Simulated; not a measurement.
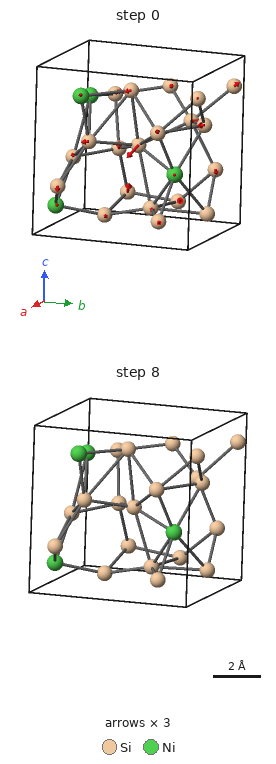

The structure of an amorphous cell of composition Si$_{5}$Ni (coarse preliminary run) before (top) and after (bottom) a relaxation, at one scale. The red arrows give the displacements (the part carried along by the change of the cell is left out), magnified 3 times.

Style: ball-and-stick. Shown: the cell of the calculation (origin shifted), slightly off an axis.

Case: the last frame of the dynamics, relaxed further on a centred mesh.

The calculation used an electronic-structure code, DFT PBE, scalar-relativistic, plane waves, PAW.

Input file:
```yaml
crystal:
  lattice:
    - [7.3023832451, 0.3670364949, -0.3235197004]
    - [0.3754886516, 7.3274476481, -0.1182197976]
    - [-0.3314551037, -0.1224798949, 7.2735573318]
  atoms:
    - { symbol: Si, position: [0.7047205875, 0.392725495, 0.8132534067] }
    - { symbol: Si, position: [0.3262842885, 0.3466873306, 0.8792403807] }
    - { symbol: Si, position: [0.781469301, 0.7214302819, 0.3572107837] }
    - { symbol: Si, position: [0.4144691713, 0.5735692645, 0.1336514686] }
    - { symbol: Si, position: [0.7317637187, 0.4713676175, 0.1374103122] }
    - { symbol: Si, position: [0.9346785179, 0.1494545189, 0.4561254139] }
    - { symbol: Si, position: [0.9913305532, 0.7453679194, 0.1287396159] }
    - { symbol: Si, position: [0.4405169439, 0.1219173715, 0.5729335718] }
    - { symbol: Si, position: [0.772069834, 0.8236591911, 0.8614148598] }
    - { symbol: Si, position: [0.7422732303, 0.1497997914, 0.1662017535] }
    - { symbol: Si, position: [0.8876403202, 0.1006159503, 0.7674949456] }
    - { symbol: Si, position: [0.0709110905, 0.1139105618, 0.0772288945] }
    - { symbol: Si, position: [0.1524456075, 0.7650634309, 0.6831088754] }
    - { symbol: Si, position: [0.1797894694, 0.3548164014, 0.5309030396] }
    - { symbol: Si, position: [0.4457173334, 0.8152917047, 0.8913221678] }
    - { symbol: Si, position: [0.5388816192, 0.9617924854, 0.3069386795] }
    - { symbol: Si, position: [0.1988052103, 0.9456034227, 0.4281896529] }
    - { symbol: Si, position: [0.4377548497, 0.5612787569, 0.6616061759] }
    - { symbol: Si, position: [0.888584916, 0.5933240434, 0.6512515256] }
    - { symbol: Si, position: [0.1237100652, 0.4265416211, 0.1554367508] }
    - { symbol: Ni, position: [0.2500616537, 0.6154098159, 0.3911430472] }
    - { symbol: Ni, position: [0.5785812153, 0.1082474202, 0.8631569651] }
    - { symbol: Ni, position: [0.2767384105, 0.8667360839, 0.1440032624] }
    - { symbol: Ni, position: [0.2271063929, 0.0524449311, 0.8061432196] }
  symmetry: { detect: false }
basis:
  ecutwfc: 420
kpoints:
  mp_grid: { grid: [3, 3, 3] }
hamiltonian:
  xc: pbe
scf:
  occupations: { method: gaussian, width: 0.1 }
  lower_state_search: "off"
output:
  forces: true
  stress: true
  eigenvalues: true
relax:
  adjacent_minimum: "off"
  f_tol: 0.04
  max_steps: 25
  cell: { stress_tol: 0.3 }
```

Launched with:
```bash
dft run input.yaml --threads 2 --pin off --max-ram 5120MiB --backend cpu --events-out ev --progress --plain --runs-dir out
```

Q: What changed between the two?

A: The run was cut off at its time limit before the program reported convergence, but its last step already meets the force threshold: the largest component is 0.035 eV/Å against 0.04 eV/Å. The pressure is within 0.01 GPa of its target. The energy falls by 0.115 eV per cell of the calculation in 6 accepted moves (8 points after the start). Largest force component: 0.31 eV/Å at the start, 0.035 eV/Å at the end. The pressure goes from 0.46 to 0.01 GPa. The line search rejected the trial steps at points 3, 7 of the run, counted from 0. The atom that moves furthest relative to the cell is Si14 (0.29 Å along [2 −1 −2]). By element the largest moves are Si 0.29 Å, Ni 0.11 Å. Cell: a 7.319 → 7.471 Å (+2.1 %), b 7.338 → 7.366 Å (+0.4 %), c 7.282 → 7.234 Å (−0.7 %), α 92.0° → 91.6°, β 95.2° → 95.6°, γ 84.2° → 85.6°. Volume +2.0 %. Among the contacts that change: Si14–Si19 2.801 → 3.367 Å, Si5–Si20 2.845 → 3.080 Å, Si10–Ni22 2.439 → 2.615 Å, Si16–Si17 2.730 → 2.901 Å. Bond angles that change, for instance: Si6–Si14–Si18 171.5° → 157.8°, Si18–Si13–Si19 110.7° → 121.2°, Si11–Si6–Si14 95.0° → 105.0°.

Limits of the set-up: the periodic images lie only 7.3 Å apart, so the values are limited by the cell's size; an element that often carries a moment was run without spin polarisation.

Time and hardware: the PBE cell relaxation behind this (24 atoms in its input) was stopped at its time limit after 11 min of wall time on 2 threads of Intel Xeon at 2.5 GHz (Skylake/Cascade Lake), with a peak memory of 1 GiB. The host was shared, so the time is rough. The program was a development build.
